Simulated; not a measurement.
# Dielectric response of BaS (110) films, part 5 of 5

Wanted: ε of rocksalt BaS (110) by finite fields on slabs, and the band edges against the vacuum where run.

Plane-wave DFT, PBE, built-in PAW (the session's first sound run).

So far. Step 23 (Response with the atoms relaxed, 24 atoms, units 12): The induced dipole is that of a conductor 26.71 Å thick. Step 26 (The bulk crystal): The gap is 2.21 eV.

**27. Band edges against the vacuum, levels PBE**

This step: plane-wave DFT, PBE, built-in PAW; band edges against the vacuum, bulk levels by PBE.

System of this step: BaS (110), 12 units. The cell holds 24 atoms: 12 Ba and 12 S. Cell: a = 4.518 Å, b = 6.390 Å, c = 42.851 Å, α = 90.0°, β = 90.0°, γ = 90.0°. It derives from BaS (rocksalt BaS). Vacuum lies along c.

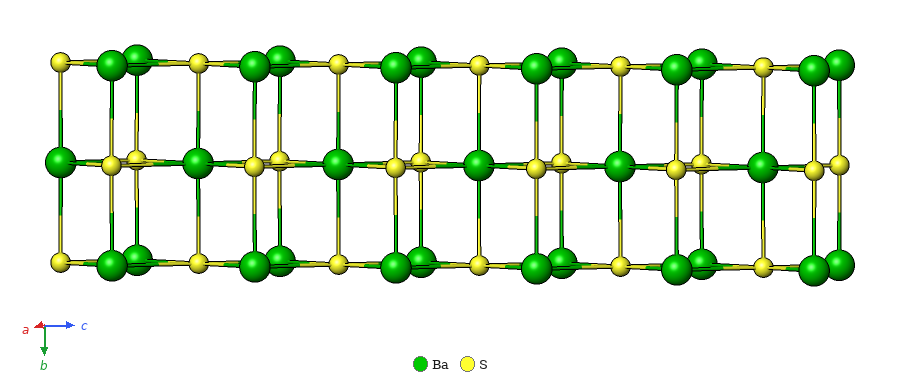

The cell of this step (barium green, sulfur yellow). Some periodic images of atoms are drawn too.

The averaged potential in the middle of the thickest slab ties the bulk's levels to the vacuum level.

Contents of align.yaml:

```yaml
surface:
  bulk: { run: bulk.run }
  slab: { run: end12.run, axis: 3 }
  face: plus
  period: 2.25921
```

Started as:

```bash
$ dft align-bands align.yaml -- --threads 4 --pin off
```

Numbers of over 12 decimals in the logs are rounded to 6 here.

The program printed:

```text
plus face
ionisation energy 4.315 eV
electron affinity 2.108 eV
  bulk: levels by pbe on the potential of pbe; from 20.30 to 22.56 Å its average varies by 0.0890 eV and climbs by +0.0000; the bulk's density to 1.54 % (its layers are strained against the bulk's: take a thicker slab or side, or run the bulk at their strain)
  vacuum: slopes by 0.0000 eV/Å; line-up 6.2831 eV
  the slab's own level stands +0.467 eV from the bulk's
  of the slab's run: its band edges are its mesh's, and a band can turn off it. A run with kpoints.band_path: { path: [VBM, CBM], npoints: 1 } finds the zone's; the potential's macroscopic average varies by 0.0890 eV from 20.296 to 22.555 Å, more than 0.03 eV: the crystal is too thin there to have an interior, or the window reaches out of it, or the period is not the layers'
```

Wall time 0.06 s (4 threads of Arm Neoverse V1, shared host).

This step gave:

| Property | Result |
| --- | --- |
| ionisation energy | 4.315 eV |
| electron affinity | 2.108 eV |
| slab level shift | 0.4673 eV |

Check by hand: ionisation energy less affinity, 4.32 − (2.11) = 2.21 eV, is the bulk gap at this level.

The program warns that the averaged potential varies by 0.09 eV in the slab's middle, which these edges carry as an error.

**28. The bulk with HSE06, k-mesh 6×6×6**

This step: plane-wave DFT, HSE06, built-in PAW.

System of this step: rocksalt BaS. The structure is cubic, space group Fm-3m (No. 225). Conventional cell: a = 6.390 Å, b = 6.390 Å, c = 6.390 Å, α = 90.00°, β = 90.00°, γ = 90.00°. Nearest to Ba lie 6 S at 3.19 Å. Nearest to S lie 6 Ba at 3.19 Å. Farther neighbours and most contacts between anions are not listed.

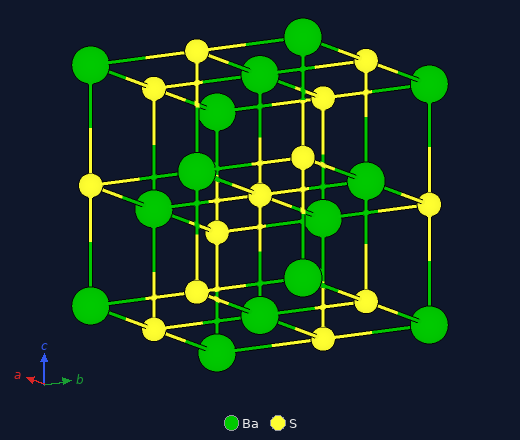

The cell of this step (barium green, sulfur yellow). Some periodic images of atoms are drawn too.

A hybrid functional removes part of the gap error, and is affordable in the small bulk cell.

Contents of input.yaml:

```yaml
crystal:
  lattice:
    - [0.0, 3.195, 3.195]
    - [3.195, 0.0, 3.195]
    - [3.195, 3.195, 0.0]
  atoms:
    - { symbol: Ba, position: [0.0, 0.0, 0.0] }
    - { symbol: S, position: [0.5, 0.5, 0.5] }
kpoints:
  mp_grid: { grid: [6, 6, 6] }
hamiltonian:
  xc: hse06
scf:
  occupations: { method: fixed }
  convergence: { dr2_threshold: 1.0e-08 }
output:
  eigenvalues: true
checkpoint:
  write: bulk-hse.run
  compress: false
  write_wavefunctions: false
```

Started as:

```bash
$ dft run input.yaml --threads 4 --pin off --max-ram 8192MiB --backend cpu --events-out ev --progress --plain --runs-dir out
```

The program printed:

```text
[...]
davidson cushion auto → on  (no smearing: the cushion is to keep the highest requested band from converging to the state above it; pin scf.eigensolver.cushion to override)
Crystal: 2 atoms, lattice volume = 65.229 Å³
Basis set: ecut = 420 eV, 1243 PW (Γ)
Bands: 12, of which v1, the nominal top of the filled ones, is band 8 counted from 1 (7 counted from 0)
Symmetry: 48 space group operations
[...]
k-points: 16 of 216
[...]
SCF iter   1: F=—  HF=-6855.859162 eV  |F-HF|=—  |Δ(HF+E_count)|=         —  Δρ=1.29e-3  dr2=2.28e-3  ethr=1.77e-3  ⟨swp⟩=12.1  Hψ=1280  notcnv=0
[...]
SCF iter   2: F=-6855.859435 eV  HF=-6855.859671 eV  |F-HF|=2.37e-4  |Δ(HF+E_count)|=   5.09e-4  Δρ=5.65e-4  dr2=3.12e-4  ethr=1.42e-5  ⟨swp⟩=7.0  Hψ=848  notcnv=0  defer=8
SCF 1 stopped early in 2 iterations: F = -6855.859435 eV  dr2 = 3.12e-4
[...]
Exchange kernel: α = 0.2500, screened, ω = 0.2079 Å⁻¹, Wigner–Seitz truncation, v(0) = 1046.8916 eV·Å³, q-mesh 6×6×6, nearest image of the exchange supercell L = 27.11 Å, pair-density grid 18×18×18, without the augmentation charges, whose exchange is taken in its separable form by FFT convolution over the k-point mesh (sized by the pseudopotential files, 25×25×25 at the most), smooth part of the exact exchange by density-matrix convolution
Frozen-core exchange: fock
SCF iter   1: F=—  HF=-6861.470571 eV  |F-HF|=—  |Δ(HF+E_count)|=         —  Δρ=2.92e-3  dr2=1.14e-2  ethr=1.95e-5  ⟨swp⟩=8.1  Hψ=1065  notcnv=0
[...]
SCF iter   7: F=-6861.469592 eV  HF=-6861.469592 eV  |F-HF|=2.82e-8  |Δ(HF+E_count)|=   4.04e-6  Δρ=1.03e-5  dr2=2.57e-7  ethr=2.97e-9  ⟨swp⟩=5.1  Hψ=782  notcnv=0
SCF 2 stopped early in 7 iterations: F = -6861.469592 eV  dr2 = 2.57e-7
[...]
hybrid outer 1: dexx = +3.533e-3 eV, tail = 3.89e-6 eV
[...]
Frozen-core exchange: fock
SCF iter   1: F=—  HF=-6861.469574 eV  |F-HF|=—  |Δ(HF+E_count)|=         —  Δρ=1.84e-5  dr2=2.29e-7  ethr=1.22e-7  ⟨swp⟩=4.9  Hψ=590  notcnv=0
[...]
SCF iter   3: F=-6861.469574 eV  HF=-6861.469574 eV  |F-HF|=2.53e-9  |Δ(HF+E_count)|=   4.14e-8  Δρ=2.95e-6  dr2=4.28e-9  ethr=8.19e-11  ⟨swp⟩=5.8  Hψ=745  notcnv=0  defer=3
SCF 3 converged in 3 iterations: F = -6861.469574 eV  dr2 = 4.28e-9
hybrid outer 2: dexx = +6.259e-8 eV, tail = 1.12e-8 eV, Δε = 6.23e-4 eV (about 3.61e-5 eV left of the loop's levels)
hybrid SCF converged: 2 outer / 10 inner (+2 warm-up), last move |dexx| = 6.26e-8 eV, tail = 1.12e-8 eV
[...]
Free energy (F): -6861.469574 eV
Frozen-core exchange: fock
[...]
Internal energy: -6861.469574 eV  (E = F + TS)
E sigma→0 (E₀):  -6861.469574 eV
Fermi energy:    5.131613 eV
[...]
--- Band table (eV; the first three rows and the last of 16) ---
  k-point 0: bands = [... 4 lower, -6.2363, 5.1316, 5.1316, 5.1316, 9.7933, 10.1411, 10.1411, 10.1411]
  k-point 1: bands = [... 4 lower, -5.5549, 4.4906, 4.8019, 4.8019, 10.1222, 10.5555, 10.5555, 10.7854]
  k-point 2: bands = [... 4 lower, -4.9243, 3.5357, 4.2699, 4.2699, 10.6286, 11.6817, 11.6817, 12.3154]
  k-point 15: bands = [... 4 lower, -5.5265, 4.2193, 4.6105, 4.7738, 9.3497, 11.7810, 12.5807, 13.3734]
```

Run time: 9.3 s. Hardware: 4 threads; peak memory 1.9 GiB.

This step gave:

```yaml
gap_on_the_k_mesh: 3.115 eV
```

The gap is 3.12 eV.

**29. Band edges against the vacuum, levels HSE06**

This step: plane-wave DFT, PBE, built-in PAW; band edges against the vacuum, bulk levels by HSE06.

System of this step: BaS (110), 12 units. The cell holds 24 atoms: 12 Ba and 12 S. Its edges and angles: a = 4.518 Å, b = 6.390 Å, c = 42.851 Å, α = 90.0°, β = 90.0°, γ = 90.0°. It derives from BaS (rocksalt BaS). Vacuum lies along c.

The same line-up with the hybrid's levels.

Contents of align.yaml:

```yaml
surface:
  bulk: { run: bulk.run, levels_from: { run: bulk-hse.run } }
  slab: { run: end12.run, axis: 3 }
  face: plus
  period: 2.25921
```

Started as:

```bash
$ dft align-bands align.yaml -- --threads 4 --pin off
```

The program printed:

```text
plus face
ionisation energy 4.963 eV
electron affinity 1.848 eV
  bulk: levels by hse06 on the potential of pbe; from 20.30 to 22.56 Å its average varies by 0.0890 eV and climbs by +0.0000; the bulk's density to 1.54 % (its layers are strained against the bulk's: take a thicker slab or side, or run the bulk at their strain)
  vacuum: slopes by 0.0000 eV/Å; line-up 6.2831 eV
  of the bulk's run: of the levels' run: its band edges are its mesh's, and a band can turn off it. A run with kpoints.band_path: { path: [VBM, CBM], npoints: 1 } finds the zone's; its band edges are of a coarser mesh than the slab's or the interface's, whose density can shift them: a run under levels_from is taken as it is
[...]
```

Wall time 0.08 s (4 threads).

This step gave:

- ionisation energy: 4.963 eV
- electron affinity: 1.848 eV

Check by hand: ionisation energy less affinity, 4.96 − (1.85) = 3.12 eV, is the bulk gap at this level.

The program warns that the averaged potential varies by 0.09 eV in the slab's middle, which these edges carry as an error.

**30. A changed input**

This step: plane-wave DFT, PBE, built-in PAW.

System of this step: BaS (110), 5 units. The cell holds 10 atoms: 5 Ba and 5 S. Cell: a = 4.518 Å, b = 6.390 Å, c = 27.037 Å, α = 90.0°, β = 90.0°, γ = 90.0°. It derives from BaS (rocksalt BaS). Vacuum lies along c.

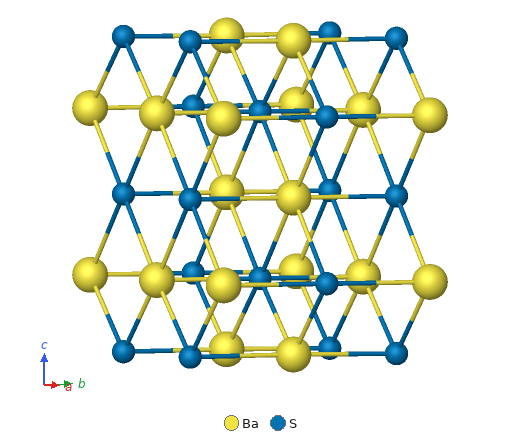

The cell of this step (barium yellow, sulfur blue). 2×1×1 cells are drawn. Some periodic images of atoms are drawn too.

A run with a changed input: it repeats the earlier run at 0.1 V/Å, 5 units with scf.convergence.dr2_threshold from 1e-10 to 1e-11 and accuracy to low.

Contents of input.yaml:

```yaml
crystal:
  lattice:
    - [4.51841233, 0.0, 0.0]
    - [0.0, 6.39, 0.0]
    - [0.0, 0.0, 27.0368246636]
  atoms:
    - { symbol: Ba, position: [0.5, 0.5, 0.3364346878] }
    - { symbol: S, position: [0.5, 0.0, 0.3355847103] }
    - { symbol: Ba, position: [0.0, 0.0, 0.4130778005] }
    - { symbol: S, position: [0.0, 0.5, 0.4130404961] }
    - { symbol: Ba, position: [0.5, 0.5, 0.4999999999] }
    - { symbol: S, position: [0.5, 0.0, 0.5] }
    - { symbol: Ba, position: [0.0, 0.0, 0.5869221999] }
    - { symbol: S, position: [0.0, 0.5, 0.5869595039] }
    - { symbol: Ba, position: [0.5, 0.5, 0.6635653128] }
    - { symbol: S, position: [0.5, 0.0, 0.6644152887] }
kpoints:
  mp_grid: { grid: [6, 4, 1] }
hamiltonian:
  xc: pbe
scf:
  occupations: { method: fixed }
  convergence: { dr2_threshold: 1.0e-11 }
efield:
  axis: 3
  dipole_correction: true
  ramp_position: 0.97
  ramp_width: 0.06
  amplitude: 0.1
output:
  write_potential: true
  write_density: true
  volumetric_format: npy
accuracy: low
```

Started as:

```bash
$ dft run input.yaml --threads 4 --pin off --max-ram 8192MiB --backend cpu --events-out ev --progress --plain --runs-dir out
```

The program printed:

```text
[...]
Crystal: 10 atoms, lattice volume = 780.625 Å³
Basis set: ecut = 420 eV, 15261 PW (Γ)
Bands: 50, of which v1, the nominal top of the filled ones, is band 40 counted from 1 (39 counted from 0)
Symmetry: 4 space group operations
k-points: 12 of 24
[...]
SCF iter   1: F=—  HF=-34281.612210 eV  |F-HF|=—  |Δ(HF+E_count)|=         —  Δρ=2.44e-2  dr2=1.55e1  ethr=3.10e-3  p=0.194 e·Å  D=4.49e-2 V/Å  ΔV_dip=-1.21 eV  dr2_dipole=3.39e-3  V_vac-E_F(+/−)=9.47/8.21 eV  ⟨swp⟩=7.6  Hψ=2939  notcnv=0  defer=96
[...]
SCF iter  14: F=-34276.910320 eV  HF=-34276.910320 eV  |F-HF|=5.09e-11  |Δ(HF+E_count)|=  2.91e-11  Δρ=2.05e-8  dr2=2.68e-12  ethr=1.00e-12  p=0.157 e·Å  D=3.63e-2 V/Å  ΔV_dip=-0.98 eV  dr2_dipole=1.88e-15  V_vac-E_F(+/−)=4.42/2.93 eV  ⟨swp⟩=25.2  Hψ=3962  notcnv=0
SCF 1 converged in 14 iterations: F = -34276.910320 eV  dr2 = 2.68e-12
[...]
SCF converged after 14 iterations
[...]
Free energy (F): -34276.910320 eV
[...]
Internal energy: -34276.910320 eV  (E = F + TS)
E sigma→0 (E₀):  -34276.910320 eV
Fermi energy:    0.558238 eV
Dipole field:    D = 0.036323 V/Å  (p = 0.156696 e·Å, saw-weighted, corrected)
Work function:   not extracted (applied field tilts the vacuum); planar V_es + V_field profile in the machine report
[...]
--- Band table (eV; the first three rows and the last of 12) ---
  k-point 0: bands = [... 36 lower, 0.2468, 0.2903, 0.2984, 0.5582, 2.2367, 2.5063, 2.9048, 3.1922, ... 6 higher]
  k-point 1: bands = [... 36 lower, -0.1861, 0.2342, 0.2402, 0.4965, 2.3193, 2.6610, 3.0306, 3.2438, ... 6 higher]
  k-point 2: bands = [... 36 lower, -0.2336, 0.1791, 0.1859, 0.4397, 2.4199, 2.8269, 3.1584, 3.3163, ... 6 higher]
  k-point 11: bands = [... 36 lower, -0.2749, -0.0427, 0.0160, 0.2013, 3.4223, 3.6749, 4.0622, 4.1098, ... 6 higher]
```

The job ended after 21 s (4 threads; peak memory 1.4 GiB; 82 s of CPU time).

```csv
quantity,this run,earlier run,difference
dipole along the normal (e·Å),0.1567,0.1567,7.4e-7
gap on the k-mesh (eV),1.678,1.678,-1.8e-7
```

Nothing in the table moves by 0.01 in its unit (for the dipole 0.5 % and 5e-5 e·Å). The run took 14 SCF cycles against 13.

The change did no harm here.

**31. Varying the input**

Another changed input: it repeats the earlier run at 0.1 V/Å, 5 units with scf.eigensolver.kind to davidson and kpoints.mp_grid.grid from [6, 4, 1] to [8, 5, 1].

input.yaml: that of step 30 with these lines changed.

```diff
@@ -17,3 +17,3 @@
 kpoints:
-  mp_grid: { grid: [6, 4, 1] }
+  mp_grid: { grid: [8, 5, 1] }
 hamiltonian:
@@ -22,3 +22,4 @@
   occupations: { method: fixed }
-  convergence: { dr2_threshold: 1.0e-11 }
+  convergence: { dr2_threshold: 1.0e-10 }
+  eigensolver: { kind: davidson }
 efield:
@@ -33,2 +34 @@
   volumetric_format: npy
-accuracy: low
```

The program printed:

```text
[...]
Crystal: 10 atoms, lattice volume = 780.625 Å³
Basis set: ecut = 420 eV, 15261 PW (Γ)
Bands: 50, of which v1, the nominal top of the filled ones, is band 40 counted from 1 (39 counted from 0)
Symmetry: 4 space group operations
k-points: 15 of 40
[...]
SCF iter  14: F=-34276.912277 eV  HF=-34276.912277 eV  |F-HF|=4.37e-11  |Δ(HF+E_count)|=  6.26e-10  Δρ=1.01e-7  dr2=6.39e-11  ethr=1.04e-12 (applied; sched 1.00e-12)  p=0.157 e·Å  D=3.63e-2 V/Å  ΔV_dip=-0.98 eV  dr2_dipole=7.26e-13  V_vac-E_F(+/−)=4.42/2.93 eV  ⟨swp⟩=6.1  Hψ=2399  notcnv=0
SCF 1 converged in 14 iterations: F = -34276.912277 eV  dr2 = 6.39e-11
[...]
SCF converged after 14 iterations
[...]
Free energy (F): -34276.912277 eV
[...]
Internal energy: -34276.912277 eV  (E = F + TS)
E sigma→0 (E₀):  -34276.912277 eV
Fermi energy:    0.557662 eV
Dipole field:    D = 0.036325 V/Å  (p = 0.156706 e·Å, saw-weighted, corrected)
Work function:   not extracted (applied field tilts the vacuum); planar V_es + V_field profile in the machine report
[...]
--- Band table (eV; the first three rows and the last of 15) ---
  k-point 0: bands = [... 36 lower, 0.2463, 0.2898, 0.2979, 0.5577, 2.2366, 2.5064, 2.9048, 3.1923, ... 6 higher]
  k-point 1: bands = [... 36 lower, -0.1585, 0.2512, 0.2572, 0.5144, 2.2924, 2.6156, 2.9932, 3.2265, ... 6 higher]
  k-point 2: bands = [... 36 lower, -0.2246, 0.1889, 0.1955, 0.4497, 2.3987, 2.7913, 3.1327, 3.2998, ... 6 higher]
  k-point 14: bands = [... 36 lower, -0.2627, -0.0287, 0.0294, 0.2149, 3.3641, 3.5838, 3.6831, 3.8179, ... 6 higher]
```

It took 39 s on 4 threads; peak memory 1.5 GiB; 2.5 min of CPU time.

This step gave:

- gap on the k-mesh: 1.679 eV
- dipole along the normal: 0.1567 e·Å

```csv
quantity,this run,earlier run,difference
dipole along the normal (e·Å),0.1567,0.1567,1.1e-5
gap on the k-mesh (eV),1.679,1.678,5.5e-4
```

Nothing in the table moves by 0.01 in its unit (for the dipole 0.5 % and 5e-5 e·Å). The run took 14 SCF cycles against 13.

**32. Outcome**

| Property | Result |
| --- | --- |
| electronic ε from the thickness series | 4.76 |
| static ε from the thickness series | 12.5 |
| local electronic ε, middle of 12 units | 4.73 |
| ionisation energy, levels by PBE | 4.32 eV |
| electron affinity, levels by PBE | 2.11 eV |
| ionisation energy, levels by HSE06 | 4.96 eV |
| electron affinity, levels by HSE06 | 1.85 eV |

What this shows: The films give an electronic ε of 4.76 and a static ε of 12.5. The slope of the series and the field inside the thickest film give 4.76 and 4.73, in agreement. Ions raise ε from 4.76 to 12.5. The static value rests on two thicknesses alone. HSE06 levels deepen the valence edge by 0.65 eV on the same PBE surface dipole. The alignment warns that the averaged potential still varies by 0.09 eV in the slab's middle, which the band edges carry as an error. The in-plane lattice constants are held at typed bulk values. Semilocal functionals tend to overestimate the electronic ε a little.

[Logs are printed without paths, hosts, clocks, repeated set-up lines and the standing remarks that a program may print on its own settings, such as how far it seeks lower states.]

[Hosts, paths, dates, database ids (printed as entryN), source tags and the programs' standing remarks are cut or masked in the printed files.]

[Maps of the electrostatic potential energy from the program leave out the sawtooth potential of an applied field or a dipole correction, so their vacuum need not be flat; planar profiles and work functions include it.]
